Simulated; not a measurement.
**Single-point calculation of Si3C**

The run: single-point calculation of Si3C (P-4m2, 4 atoms in the cell). Method and program: DFT, PBEsol, plane waves, PAW.

The structure was built on a prototype by a generator. The geometry comes from this level: r2SCAN.

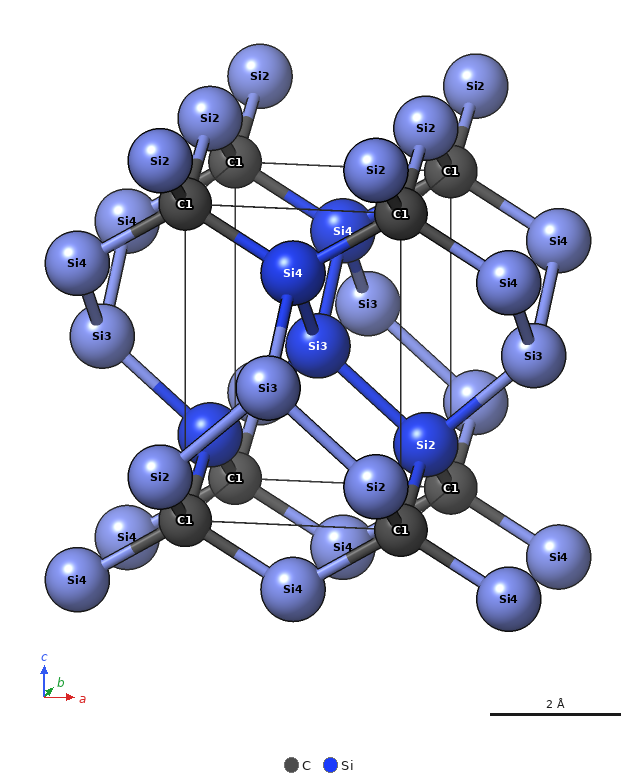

*The structure (ball-and-stick view of the cell of the calculation, seen slightly off an axis; neighbours outside the cell are drawn fainter; atoms are numbered from 1 in the order of the input). An atom can appear more than once, as a periodic image.*

**Outcome**

| quantity | value |
| --- | --- |
| outcome | refused by the program |
| space group (tolerance 0.01 Å) | P-4m2 (115) |
| hardware | 4 threads of Arm Neoverse V2, 24 GiB of memory available, shared host |

**What went wrong**

Some settings of this run were drawn to be unusual or wrong. The program refused the input: “invalid value for `output.optics.e_range`: [12, 0] eV must be finite with min < max”

**The input**
```yaml
crystal:
  lattice:
    - [3.4318102017, 0.0, 0.0]
    - [0.0, 3.4318102017, 0.0]
    - [0.0, 0.0, 5.0004336163]
  atoms:
    - { symbol: C, position: [0.0, 0.0, 0.0] }
    - { symbol: Si, position: [0.0, 0.5, 0.2031984776] }
    - { symbol: Si, position: [0.5, 0.5, 0.5] }
    - { symbol: Si, position: [0.5, 0.0, 0.7968015224] }
kpoints:
  mp_grid: { grid: [6, 6, 4] }
hamiltonian:
  xc: pbesol
scf:
  occupations: { method: fermi_dirac, width: 0.02 }
output:
  optics:
    e_range: [12, 0]
    de: 0.2
    sigma: 0.03
    scissors: 0
    scheme: gaussian
    drude_damping: 0.2
    bands: auto
```

Run as:
```bash
dft run input.yaml --threads 4 --pin off --max-ram 3686MiB --backend cpu --events-out ev --progress --plain --runs-dir out
```

**The program's output**
```
Error: invalid value for `output.optics.e_range`: [12, 0] eV must be finite with min < max
```

The run behind this (4 atoms in its input) lasted 0.07 s of wall time on 4 threads of Arm Neoverse V2. The machine was shared, and the program was a development build.
